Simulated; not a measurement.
# LuPd: one candidate of a structure search, part 3 of 3

Where does this trial cell of LuPd go when cell and atoms are let free?

DFT PBE, scalar-relativistic, plane waves, PAW.

**4. Spin check on a coarse mesh**

File input.yaml:

```yaml
crystal:
  lattice:
    - [3.7405792843, 0.0, 0.0]
    - [-1.8702896421, 3.2394366851, 0.0]
    - [0.0, 0.0, 7.4699742737]
  atoms:
    - { symbol: Lu, position: [0.0, 0.0, 0.0] }
    - { symbol: Lu, position: [0.0, 0.0, 0.5] }
    - { symbol: Pd, position: [0.3333333333, 0.6666666667, 0.25], spin: 1.0 }
    - { symbol: Pd, position: [0.6666666667, 0.3333333333, 0.75], spin: 1.0 }
basis:
  ecutwfc: 420
kpoints:
  mp_grid: { grid: [6, 6, 4] }
hamiltonian:
  xc: pbe
scf:
  occupations: { method: gaussian, width: 0.1 }
  lower_state_search: "off"
output:
  forces: true
  stress: true
  eigenvalues: true
  populations: true
magnetization:
  spin_polarized: true
```

Launch:

```console
$ dft run input.yaml --threads 1 --pin off --max-ram 2560MiB --backend cpu --events-out ev --progress --plain --runs-dir out
```

What it wrote (excerpt; [...] marks lines left out):

```text
[...]
SCF converged after 14 iterations
Magnetization: -0.0000 μB (43.0000 up, 43.0000 down)
Absolute magnetization: 0.0000 μB (∫|ρ↑−ρ↓|, with the PAW one-centre terms)
Spin contamination: 0.0000 ħ² per cell (⟨S²⟩ above its minimum at these occupations)
[...]
       -0.110387      -0.000000      -0.000000
       -0.000000      -0.110387       0.000000
       -0.000000       0.000000       0.065826
  P = ⅓ Tr σ = -0.0516 GPa (-0.516 kbar)
--- Band table (eV; the first three rows and the last of 42) ---
[...]
--- Löwdin populations: 4 sites ---
  site symbol       q [e]    m [muB]
     0     Lu     25.3654    -0.0000
     1     Lu     25.3654    -0.0000
     2     Pd     17.2942     0.0000
     3     Pd     17.2942     0.0000
  spilling = 0.007915 (of n_electrons = 86.000000)
```

Run time: 18 s. Hardware: 1 thread of Arm Neoverse V2, shared host; peak memory 0.45 GiB.

Per atom:

```csv
atom,Löwdin electrons
Lu1,25.37
Lu2,25.37
Pd3,17.29
Pd4,17.29
```

The Löwdin counts miss 0.68 of the 86 electrons, which the atomic orbitals do not span, so they are no charges.

The same cell is solved with trial moments on Pd. The largest site moment that stays is 0.00 μB and the cell's total 0.00 μB. The workflow keeps spin only above 0.25 μB on a site, so the next run goes without spin.

**5. Full relaxation**

The end of the coarse run is made exact in the group found at a tolerance of 0.06 Å and reduced to its primitive cell.

File input.yaml:

```yaml
crystal:
  lattice:
    - [3.7405792843, 0.0, 0.0]
    - [-1.8702896421, 3.2394366851, 0.0]
    - [0.0, 0.0, 7.4699742737]
  atoms:
    - { symbol: Lu, position: [0.0, 0.0, 0.0] }
    - { symbol: Lu, position: [0.0, 0.0, 0.5] }
    - { symbol: Pd, position: [0.3333333333, 0.6666666667, 0.25] }
    - { symbol: Pd, position: [0.6666666667, 0.3333333333, 0.75] }
basis:
  ecutwfc: 420
kpoints:
  mp_grid: { grid: [12, 12, 6] }
hamiltonian:
  xc: pbe
scf:
  occupations: { method: gaussian, width: 0.1 }
output:
  forces: true
  stress: true
  eigenvalues: true
  write_density: true
  write_potential: true
  elf: true
  volumetric_format: npy
relax:
  adjacent_minimum: "off"
  f_tol: 0.01
  max_steps: 80
  cell: { stress_tol: 0.05 }
```

Launch:

```console
$ dft run input.yaml --threads 1 --pin off --max-ram 2560MiB --backend cpu --events-out ev --progress --plain --runs-dir out
```

What it wrote:

```text
Warning: RAYON_NUM_THREADS=1 ignored (pool sized by the plan → 1); use --threads N
Engine: dft, aarch64-unknown-linux-gnu
Pseudopotentials: kind: paw
Pseudopotential: Lu, paw, valence charge 25, recommended cutoff 420 eV (normal), Lu.paw
Pseudopotential: Pd, paw, valence charge 18, recommended cutoff 420 eV (normal), Pd.paw
Functional definition: PBE
  parameter kappa = 0.804
  parameter beta = 0.06672455060314922
  exchange = pbe_x(kappa = kappa, mu = beta*pi^2/3)
  correlation = pbe_c(beta = beta)
Crystal: 4 atoms, lattice volume = 90.516 Å³
Basis set: ecut = 420 eV, 1765 PW (Γ), exchange–correlation on 54×54×100 points (8 copies of the dense FFT grid, shifted against one another)
Bands: 52, of which v1, the nominal top of the filled ones, is band 43 counted from 1 (42 counted from 0)
Symmetry: 24 space group operations
Space group: P63/mmc (ITA 194), of the structure as read, at distance tolerance 4.5e-5 Å
k-points: 76 of 864
Non-local potential: Lu, projectors of the file, l = 0: 3, l = 1: 2, l = 2: 2, l = 3: 3
Non-local potential: Pd, projectors of the file, l = 0: 2, l = 1: 2, l = 2: 2, l = 3: 1
PAW form: soft (Blöchl's): semilocal exchange-correlation on the pseudo side does not see the compensation charge
PAW one-centre angular grid: Lu, 590 points (default); XC on 64 Gauss nodes
PAW one-centre angular grid: Pd, 590 points (default); XC on 64 Gauss nodes
Initial density: superposition of atomic densities (neutral atoms: chi_scale 0, normalization atom), corrected by the library's trained network
Initial wavefunctions: pseudopotential atomic-orbital guess
Functional: x = pbe(κ = 0.804, μ = 0.2195149727645171), c = pbe(β = 0.06672455060314922)
SCF iter   1: F=—  HF=-43413.327779 eV  |F-HF|=—  |Δ(HF+E_count)|=         —  Δρ=2.36e-3  dr2=9.16e-3  ethr=1.77e-3  ⟨swp⟩=6.2  Hψ=16623  notcnv=0
preconditioner: auto → Kerker (q_TF=auto, 2.705 Å⁻¹)  [metal: Δε(μ)=0.075 eV  Ē_g=11.030 eV  σ=0.100 eV  W_gap=0.39  n_scr=36 (ndim 8)  ℏωp=31.7 eV  f_vac=0.000  D(μ)=2.02/eV (n_scr^D=10)]
SCF iter   2: F=—  HF=-43413.321267 eV  |F-HF|=—  |Δ(HF+E_count)|=   6.51e-3  Δρ=1.50e-3  dr2=2.67e-3  ethr=1.06e-5  ⟨swp⟩=3.0  Hψ=10270  notcnv=0  defer=7
SCF iter   3: F=—  HF=-43413.320964 eV  |F-HF|=—  |Δ(HF+E_count)|=   3.03e-4  Δρ=9.25e-4  dr2=1.69e-3  ethr=3.10e-6  ⟨swp⟩=2.8  Hψ=8078  notcnv=0  defer=7
SCF iter   4: F=—  HF=-43413.320582 eV  |F-HF|=—  |Δ(HF+E_count)|=   3.82e-4  Δρ=4.51e-4  dr2=4.55e-4  ethr=1.96e-6  ⟨swp⟩=2.3  Hψ=6403  notcnv=0  defer=7
SCF iter   5: F=—  HF=-43413.320493 eV  |F-HF|=—  |Δ(HF+E_count)|=   8.89e-5  Δρ=1.83e-4  dr2=2.47e-5  ethr=5.29e-7  ⟨swp⟩=2.1  Hψ=6259  notcnv=0  defer=7
SCF iter   6: F=—  HF=-43413.320536 eV  |F-HF|=—  |Δ(HF+E_count)|=   4.30e-5  Δρ=7.17e-5  dr2=5.61e-6  ethr=2.87e-8  ⟨swp⟩=2.6  Hψ=7056  notcnv=0  defer=7
SCF iter   7: F=—  HF=-43413.320536 eV  |F-HF|=—  |Δ(HF+E_count)|=   5.44e-7  Δρ=2.06e-5  dr2=3.73e-7  ethr=6.52e-9  ⟨swp⟩=2.0  Hψ=6516  notcnv=0  defer=7
SCF iter   8: F=—  HF=-43413.320536 eV  |F-HF|=—  |Δ(HF+E_count)|=   1.76e-7  Δρ=9.55e-6  dr2=6.63e-8  ethr=1.16e-10  ⟨swp⟩=17.5  Hψ=45687  notcnv=0
SCF iter   9: F=-43413.320536 eV  HF=-43413.320536 eV  |F-HF|=1.37e-8  |Δ(HF+E_count)|=   2.32e-8  Δρ=1.91e-6  dr2=2.98e-9  ethr=7.71e-11  ⟨swp⟩=9.9  Hψ=31652  notcnv=0
SCF 1 converged in 9 iterations: F = -43413.320536 eV  dr2 = 2.98e-9
relax step   1: F+E_penalty+E_count = -43413.32053570 eV  Δ(F+E_penalty+E_count) = +0.000e0 eV  max|allowed force component| = 5.089e-17 eV/Å  Δτ_max = 0.0000 Å  P = +0.185 GPa  Ω = 90.516 Å³  (9 SCF iters, dr2 threshold 1.00e-7 eV, accepted)
Crystal: 4 atoms, lattice volume = 90.946 Å³
Initial density: handed on by an earlier stage of this run
Initial wavefunctions: those handed on with the density
iter 1 solved again at ethr=2.58e-6 eV; its pass at ethr=3.10e-3 eV (dr2=2.22e-3 eV) is discarded
SCF iter   1: F=—  HF=-43413.320815 eV  |F-HF|=—  |Δ(HF+E_count)|=         —  Δρ=1.26e-3  dr2=2.68e-3  ethr=2.58e-6  ⟨swp⟩=2.9  Hψ=18626  notcnv=0
preconditioner: auto → Kerker (q_TF=auto, 2.703 Å⁻¹)  [metal: Δε(μ)=0.064 eV  Ē_g=11.019 eV  σ=0.100 eV  W_gap=0.34  n_scr=36 (ndim 8)  ℏωp=31.6 eV  f_vac=0.000  D(μ)=2.05/eV (n_scr^D=10)]
SCF iter   2: F=—  HF=-43413.320352 eV  |F-HF|=—  |Δ(HF+E_count)|=   4.63e-4  Δρ=4.46e-4  dr2=1.36e-4  ethr=2.58e-6  ⟨swp⟩=2.0  Hψ=4953  notcnv=0
SCF iter   3: F=—  HF=-43413.320373 eV  |F-HF|=—  |Δ(HF+E_count)|=   2.10e-5  Δρ=2.52e-4  dr2=6.97e-5  ethr=1.58e-7  ⟨swp⟩=2.3  Hψ=6747  notcnv=0
SCF iter   4: F=—  HF=-43413.320363 eV  |F-HF|=—  |Δ(HF+E_count)|=   1.01e-5  Δρ=1.23e-4  dr2=1.09e-5  ethr=8.11e-8  ⟨swp⟩=2.4  Hψ=7952  notcnv=0
SCF iter   5: F=—  HF=-43413.320351 eV  |F-HF|=—  |Δ(HF+E_count)|=   1.20e-5  Δρ=4.12e-5  dr2=1.20e-6  ethr=1.27e-8  ⟨swp⟩=3.1  Hψ=8367  notcnv=0
SCF iter   6: F=—  HF=-43413.320351 eV  |F-HF|=—  |Δ(HF+E_count)|=   1.17e-7  Δρ=2.78e-5  dr2=5.91e-7  ethr=2.47e-10  ⟨swp⟩=15.2  Hψ=47174  notcnv=0
SCF iter   7: F=-43413.320351 eV  HF=-43413.320351 eV  |F-HF|=4.23e-8  |Δ(HF+E_count)|=   1.01e-7  Δρ=9.97e-6  dr2=6.75e-8  ethr=2.47e-10  ⟨swp⟩=9.8  Hψ=36480  notcnv=0
SCF 2 converged in 7 iterations: F = -43413.320351 eV  dr2 = 6.75e-8
relax step   2: F+E_penalty+E_count = -43413.32035115 eV  Δ(F+E_penalty+E_count) = +1.845e-4 eV  max|allowed force component| = 1.966e-16 eV/Å  Δτ_max = 0.0000 Å  P = -0.236 GPa  Ω = 90.946 Å³  energy of the carried Pulay correction = -1.433e-4 eV  (7 SCF iters, dr2 threshold 2.12e-7 eV, rejected (line search))
Crystal: 4 atoms, lattice volume = 90.679 Å³
iter 1 solved again at ethr=1.03e-6 eV; its pass at ethr=3.10e-3 eV (dr2=8.86e-4 eV) is discarded
SCF iter   1: F=—  HF=-43413.320793 eV  |F-HF|=—  |Δ(HF+E_count)|=         —  Δρ=7.86e-4  dr2=1.04e-3  ethr=1.03e-6  ⟨swp⟩=2.1  Hψ=16860  notcnv=0
preconditioner: auto → Kerker (q_TF=auto, 2.704 Å⁻¹)  [metal: Δε(μ)=0.067 eV  Ē_g=11.027 eV  σ=0.100 eV  W_gap=0.35  n_scr=36 (ndim 8)  ℏωp=31.7 eV  f_vac=0.000  D(μ)=2.04/eV (n_scr^D=10)]
SCF iter   2: F=—  HF=-43413.320616 eV  |F-HF|=—  |Δ(HF+E_count)|=   1.77e-4  Δρ=2.73e-4  dr2=5.07e-5  ethr=1.03e-6  ⟨swp⟩=2.0  Hψ=5072  notcnv=0
SCF iter   3: F=—  HF=-43413.320649 eV  |F-HF|=—  |Δ(HF+E_count)|=   3.29e-5  Δρ=1.53e-4  dr2=2.65e-5  ethr=5.89e-8  ⟨swp⟩=2.1  Hψ=6595  notcnv=0
SCF iter   4: F=—  HF=-43413.320641 eV  |F-HF|=—  |Δ(HF+E_count)|=   8.77e-6  Δρ=7.31e-5  dr2=4.05e-6  ethr=3.08e-8  ⟨swp⟩=2.2  Hψ=7355  notcnv=0
SCF iter   5: F=—  HF=-43413.320635 eV  |F-HF|=—  |Δ(HF+E_count)|=   5.42e-6  Δρ=2.40e-5  dr2=4.07e-7  ethr=4.70e-9  ⟨swp⟩=3.2  Hψ=8406  notcnv=0
SCF iter   6: F=—  HF=-43413.320635 eV  |F-HF|=—  |Δ(HF+E_count)|=   4.26e-8  Δρ=1.56e-5  dr2=1.74e-7  ethr=4.73e-10  ⟨swp⟩=2.9  Hψ=8296  notcnv=0
SCF iter   7: F=—  HF=-43413.320635 eV  |F-HF|=—  |Δ(HF+E_count)|=   2.81e-8  Δρ=5.78e-6  dr2=2.19e-8  ethr=2.02e-10  ⟨swp⟩=2.0  Hψ=6142  notcnv=0
SCF iter   8: F=—  HF=-43413.320635 eV  |F-HF|=—  |Δ(HF+E_count)|=   6.37e-9  Δρ=1.94e-6  dr2=2.53e-9  ethr=2.54e-11  ⟨swp⟩=2.2  Hψ=7243  notcnv=0
SCF iter   9: F=—  HF=-43413.320635 eV  |F-HF|=—  |Δ(HF+E_count)|=  2.91e-10  Δρ=1.04e-6  dr2=6.80e-10  ethr=2.95e-12  ⟨swp⟩=3.1  Hψ=8800  notcnv=0
SCF iter  10: F=-43413.320635 eV  HF=-43413.320635 eV  |F-HF|=7.28e-12  |Δ(HF+E_count)|=  1.31e-10  Δρ=1.33e-7  dr2=1.13e-11  ethr=1.00e-12  ⟨swp⟩=7.7  Hψ=29732  notcnv=0
SCF 3 converged in 10 iterations: F = -43413.320635 eV  dr2 = 1.13e-11
relax step   3: F+E_penalty+E_count = -43413.32063517 eV  Δ(F+E_penalty+E_count) = -9.948e-5 eV  max|allowed force component| = 3.516e-16 eV/Å  Δτ_max = 0.0000 Å  P = +0.015 GPa  Ω = 90.679 Å³  energy of the carried Pulay correction = -5.470e-5 eV  (10 SCF iters, accepted)
Basis set: ecut = 420 eV, 1765 PW (Γ), exchange–correlation on 54×54×108 points (8 copies of the dense FFT grid, shifted against one another)
Initial wavefunctions: pseudopotential atomic-orbital guess (no wavefunctions were taken with the density)
iter 1 solved again at ethr=5.72e-8 eV; its pass at ethr=3.10e-3 eV (dr2=4.92e-5 eV) is discarded
SCF iter   1: F=—  HF=-43413.320700 eV  |F-HF|=—  |Δ(HF+E_count)|=         —  Δρ=1.94e-5  dr2=9.42e-9  ethr=5.72e-8  ⟨swp⟩=5.3  Hψ=34101  notcnv=0
eigensolver tolerance schedule: the retry pair's looser diagonalisation over-reported the residual by 5219.16 of it (diagonalisation noise at 0.11 of the residual, at the tolerance the schedule requests for it); recorded, not acted on — ethr = c·dr2/N_el stays at c = 1.0e-1
preconditioner: auto → Kerker (q_TF=auto, 2.704 Å⁻¹)  [metal: Δε(μ)=0.064 eV  Ē_g=11.026 eV  σ=0.100 eV  W_gap=0.34  n_scr=36 (ndim 8)  ℏωp=31.7 eV  f_vac=0.000  D(μ)=2.05/eV (n_scr^D=10)]
SCF iter   2: F=—  HF=-43413.320691 eV  |F-HF|=—  |Δ(HF+E_count)|=   8.73e-6  Δρ=9.81e-6  dr2=2.32e-9  ethr=1.09e-11  ⟨swp⟩=4.1  Hψ=12452  notcnv=0
SCF iter   3: F=—  HF=-43413.320692 eV  |F-HF|=—  |Δ(HF+E_count)|=   4.80e-7  Δρ=1.09e-6  dr2=8.00e-11  ethr=2.70e-12  ⟨swp⟩=2.1  Hψ=6835  notcnv=0
SCF iter   4: F=—  HF=-43413.320692 eV  |F-HF|=—  |Δ(HF+E_count)|=   5.41e-9  Δρ=1.96e-7  dr2=2.32e-11  ethr=1.00e-12  ⟨swp⟩=10.8  Hψ=30399  notcnv=0
SCF iter   5: F=-43413.320692 eV  HF=-43413.320692 eV  |F-HF|=1.46e-11  |Δ(HF+E_count)|=    0.00e0  Δρ=9.34e-8  dr2=4.39e-12  ethr=1.00e-12  ⟨swp⟩=7.7  Hψ=23803  notcnv=0
SCF 4 converged in 5 iterations: F = -43413.320692 eV  dr2 = 4.39e-12
relax step   4: F+E_penalty+E_count = -43413.32069153 eV  Δ(F+E_penalty+E_count) = -5.635e-5 eV  max|allowed force component| = 3.261e-16 eV/Å  Δτ_max = 0.0000 Å  P = +0.015 GPa  Ω = 90.679 Å³  stress off target by 4.01e-2 GPa  SCF on the basis re-selected at this cell (its energy is not comparable with the rows above)  (5 SCF iters)
basis re-selected at this cell: Δ(F+E_penalty+E_count) = -5.635e-5 eV, ΔP = -0.000 GPa vs the last step (what re-selecting the basis moved, of the pressure what is left beyond the Pulay correction that the steps carried, after the strain that the cell walked since its last selection, with what the two solves' SCF thresholds leave and, on support functions, any second-order correction that the steps lacked; it is no measure of the basis error at this ecutwfc). The dense FFT grid was sized anew with the basis: this SCF ran on 27×27×54 points, the steps before it on 27×27×50, so part of this shift can come from that change (see relax.cell in the input reference). This SCF's stress stands 4.01e-2 GPa from its target on what of the cell is left free (relax.cell.stress_tol is 5.00e-2 GPa) and its largest allowed force component is 3.26e-16 eV/Å (relax.f_tol is 1.00e-2 eV/Å): within both
SCF converged after 5 iterations
Free energy (F): -43413.320692 eV
Harris-Foulkes:  -43413.320692 eV  (|F-HF|=1.46e-11)
Internal energy: -43413.310465 eV  (E = F + TS)
E sigma→0 (E₀):  -43413.315578 eV
Entropy (-TS):   -0.010226 eV (-2.557 meV/atom)
Fermi energy:    15.151465 eV
--- Per-component energies (eV) ---
  E_band       = -392.745147
  E_kinetic    = 1869.068580
  E_local      = -17597.943026  (includes V_loc(G=0)·N_el)
  E_nonlocal   = 1585.576222
  E_hartree    = 7324.867844
  E_xc         = -774.875654
  E_vxc        = -941.142288  (∫ρ·V_xc dr)
  E_paw        = -22250.510476  (= ΣΔE_a)
  E_vpaw       = 41.959017  (= ΣTr[D̂ρ^β])
  E_aug_tail   = 0.000502  (compensation charges beyond the density's cutoff)
  E_ewald      = -13569.494458
  E_smearing   = -0.010226  (= −TS)
  E_closure    = 0.000000  (closes the sum)
  Σ components = -43413.320692   (vs F -43413.320692, Δ=0.00e0)
--- Forces (eV/Å), atoms counted from 1 ---
  atom   1  Lu     0.00000000     0.00000000    -0.00000000
  atom   2  Lu     0.00000000    -0.00000000     0.00000000
  atom   3  Pd    -0.00000000    -0.00000000    -0.00000000
  atom   4  Pd     0.00000000     0.00000000     0.00000000
  max |Σ_I F_I| component: 2.78e-17 eV/Å
--- Stress (GPa, compression-positive) ---
        0.002108       0.000000      -0.000000
        0.000000       0.002108       0.000000
       -0.000000       0.000000       0.040139
  P = ⅓ Tr σ = 0.0148 GPa (0.148 kbar)
--- Band table (eV; the first three rows and the last of 76) ---
  k-point 0: bands = ["-69.3327", "-69.3327", "-40.9378", "-40.9366", "-35.1564", "-35.1539", "-35.0313", "-35.0313", "-35.0312", "-35.0312", "-11.6973", "-11.5658", "-11.5658", "-11.5592", "-11.5592", "-11.5574", "8.9136", "10.2173", "10.2531", "10.2531", "10.2840", "10.2885", "10.2885", "10.2994", "10.3178", "10.3178", "10.3348", "10.3456", "10.3459", "10.3523", "10.3523", "11.2099", "11.5088", "11.7223", "11.7223", "11.7985", "11.8862", "11.8862", "12.3930", "12.3930", "12.6168", "12.6168", "13.5212", "17.0094", "17.0094", "17.2876", "18.6685", "18.6685", "19.8756", "19.8756", "20.4243", "20.6090"]
  k-point 1: bands = ["-69.3327", "-69.3327", "-40.9377", "-40.9367", "-35.1563", "-35.1541", "-35.0313", "-35.0313", "-35.0312", "-35.0312", "-11.6881", "-11.5669", "-11.5654", "-11.5654", "-11.5596", "-11.5596", "9.0190", "10.2208", "10.2564", "10.2564", "10.2797", "10.2919", "10.2919", "10.3007", "10.3122", "10.3122", "10.3296", "10.3456", "10.3459", "10.3471", "10.3471", "11.1565", "11.2479", "11.7092", "11.7696", "11.7696", "11.9163", "11.9163", "12.3602", "12.3602", "12.5440", "12.5440", "14.0249", "17.1564", "17.1564", "17.1662", "18.6234", "18.6234", "19.8676", "19.8676", "20.3006", "20.4307"]
  k-point 2: bands = ["-69.3327", "-69.3327", "-40.9375", "-40.9369", "-35.1558", "-35.1546", "-35.0313", "-35.0313", "-35.0313", "-35.0313", "-11.6628", "-11.5928", "-11.5642", "-11.5642", "-11.5608", "-11.5608", "9.3290", "10.2294", "10.2659", "10.2659", "10.2669", "10.2966", "10.2966", "10.3033", "10.3033", "10.3045", "10.3193", "10.3338", "10.3338", "10.3457", "10.3458", "10.4700", "11.3483", "11.6060", "11.9004", "11.9004", "11.9952", "11.9952", "12.2752", "12.2752", "12.3653", "12.3653", "14.9872", "16.7448", "17.5434", "17.5434", "18.4322", "18.4322", "19.8588", "19.8588", "20.0735", "20.1009"]
  k-point 75: bands = ["-69.3323", "-69.3323", "-40.9298", "-40.9298", "-35.1561", "-35.1561", "-35.0366", "-35.0366", "-35.0359", "-35.0359", "-11.6894", "-11.6894", "-11.6762", "-11.6762", "-11.6035", "-11.6035", "10.2716", "10.2716", "10.3037", "10.3037", "10.3083", "10.3083", "10.3146", "10.3146", "10.3221", "10.3221", "10.3256", "10.3256", "10.3285", "10.3285", "11.7386", "11.7386", "11.7718", "11.7718", "12.1197", "12.1197", "12.1883", "12.1883", "12.3374", "12.3374", "14.3916", "14.3916", "15.2752", "15.2752", "16.5435", "16.5435", "16.5485", "16.5485", "18.3480", "18.3480", "19.8894", "19.8894"]
--- Relaxed structure (3 steps of the walk, 2 accepted, 1 SCFs on fresh bases) ---
  F+E_penalty+E_count = -43413.32069153 eV   max|allowed force component| = 3.261e-16 eV/Å   (the final SCF, on the basis selected at the relaxed cell)
  cell:  # Å, volume = 90.6791 Å³
    - [3.741048329896768, -2.8871147886154337e-11, 1.1568208203387793e-19]
    - [-1.8705241649233808, 3.2398428904903835, -5.784104101616639e-20]
    - [2.3101827579075474e-19, -1.335075607491602e-33, 7.481522550827769]
  atoms:
    - { symbol: Lu, position: [5.23306762014643e-35, 7.741226455804032e-38, 0.0] }
    - { symbol: Lu, position: [4.81482486096809e-35, 1.3160084899586937e-36, 0.5000000000000001] }
    - { symbol: Pd, position: [0.33333333333333337, 0.6666666666666666, 0.25000000000000006] }
    - { symbol: Pd, position: [0.6666666666666666, 0.33333333333333337, 0.7500000000000001] }
```

It took 99 s on 1 thread of Arm Neoverse V2, shared host; peak memory 0.54 GiB.

The steps of the relaxation:

| step | energy from step 1 (eV/cell) | largest force component (eV/Å) | pressure (GPa) | volume (Å³) |
| --- | --- | --- | --- | --- |
| 1 | 0.0000 | 0.0000 | 0.18 | 90.52 |
| 2 | 0.0002 | 0.0000 | -0.24 | 90.95 |
| 3 | -0.0001 | 0.0000 | 0.01 | 90.68 |
| 4 | -0.0002 | 0.0000 | 0.01 | 90.68 |

Step 1 is the start. Step 4 repeats the geometry before it on a plane-wave basis chosen anew for that cell, so its energy need not be comparable with the rows above. Step 2 was tried and not accepted.

|  | before | after | change |
| --- | --- | --- | --- |
| a (Å) | 3.741 | 3.741 | 0.0 % |
| b (Å) | 3.741 | 3.741 | 0.0 % |
| c (Å) | 7.470 | 7.482 | +0.2 % |
| volume (Å³/atom) | 22.63 | 22.67 | +0.2 % |
| shortest distance (Å) | 2.855 | 2.857 | +0.1 % |
| space group (0.01 Å) | P6_3/mmc | P6_3/mmc | same |

The run keeps the 24 symmetry operations of the start, so it could not have lowered the symmetry.

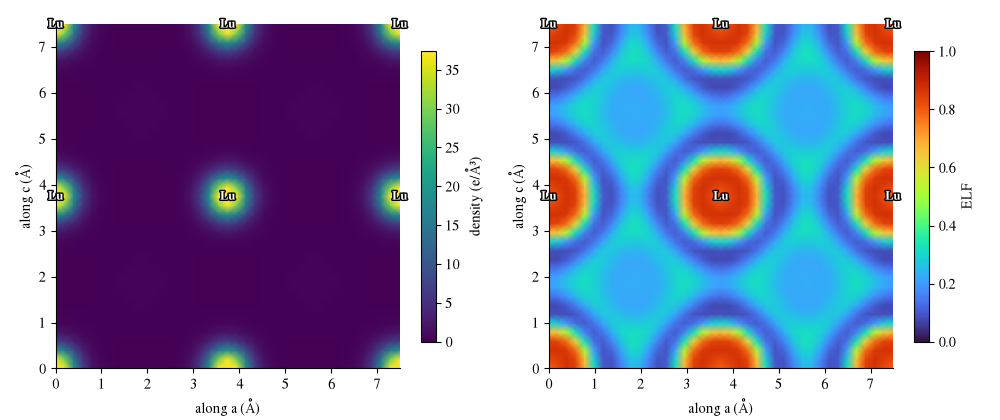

Density (left) and ELF (right) in a lattice plane of the grid's cell (edges 3.74 and 7.48 Å, at 0.000 of the third edge), which holds Lu. Only atoms in the plane are labelled; the density scale stops at 37.38 e/Å³. Both are smooth fields of the valence electrons: close to the nuclei they are not physical.

**6. Summary of results**

What follows sums up all 3 parts. Changes of volume or cell count from the first structure of part 1.

| quantity | value |
| --- | --- |
| symmetry at the end (tolerance 0.05 Å) | space group P6_3/mmc (No. 194) |
| conventional cell | a = 3.741 Å, b = 3.741 Å, c = 7.482 Å, α = 90.00°, β = 90.00°, γ = 120.00° |
| volume | 22.67 Å³/atom |
| energy over the elements | -0.69 eV/atom |
| gap on the mesh | none (metal) |

In words: The space group P6_3/mmc (No. 194) is kept, and the volume per atom grows by 28.1 % from the first guess. A negative formation energy is needed for stability but isn't enough; other structures and compounds were not set against it here. No finished test with a distortion of lower symmetry is shown, so the end may be a saddle point. Spin-orbit coupling is left out for Lu. Other magnetic orders were not searched.
